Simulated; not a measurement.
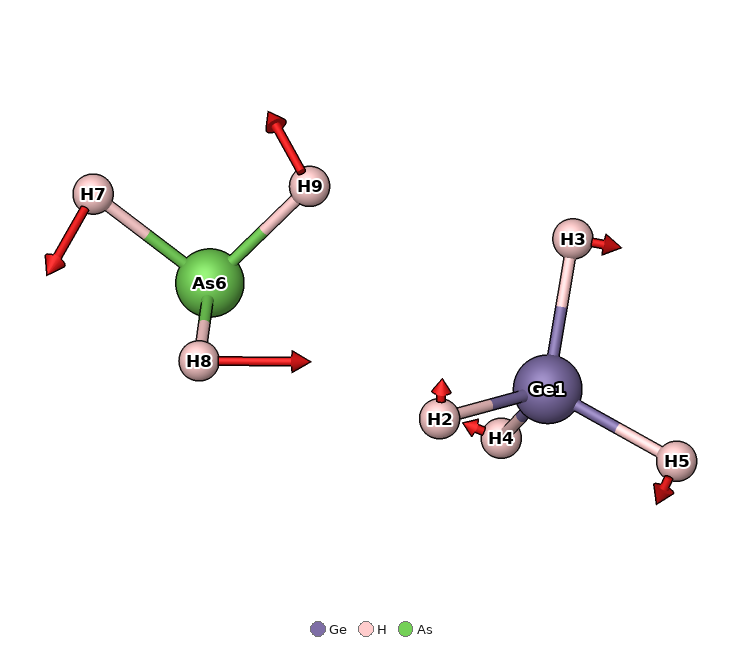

The arrows show one normal mode. Harmonic vibrations computed with RKS PBE0-D4/def2-TZVP at a stationary point of the same level.

> Estimate its harmonic wavenumber.

105 cm⁻¹; it is mode 5 of 21 counted from the lowest.

Run time: the PBE0-D4/def2-TZVP vibrational analysis behind this (9 atoms in its input) took 90 s (wall time) on 4 threads of AMD EPYC 7R43. The host was shared, so the time is rough. The program was a development build.
